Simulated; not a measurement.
# States across C₃ alkane, methyl sulfide ends, between Au electrodes

The density of states of C₃ alkane, methyl sulfide ends, between Au electrodes, layer by layer along the current (PBE). Dotted lines bound the molecule, the dashed one is the Fermi level; the scale's end colour stands for higher values too. Spin–orbit coupling is left out.

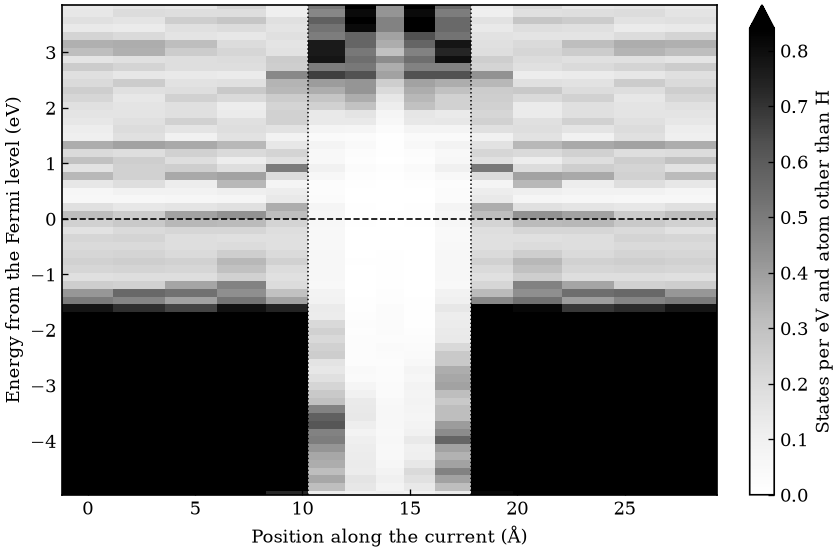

Within 0.15 eV of the Fermi level the electrodes' full layers have 0.26 to 0.38 states per eV and atom. In the molecule's layers it is about 0.059 (C/S) and 0.0066 to 0.010 (C), counted for each atom other than hydrogen. How many electrons get through, the map alone doesn't tell. Semilocal functionals put a molecule's levels too close to the Fermi level, which as a rule makes such junctions conduct too well.

Unless a measurement is named, the values are calculated.

The run (SCF, transmission and DOS, PBE, H12Au74C5S2, 93 atoms, k-mesh 4×4×1, cutoff 420 eV) took 3.1 min on 1 × NVIDIA GB200 (shared by up to 2 runs) with 16 threads of Arm Neoverse V2, shared host.
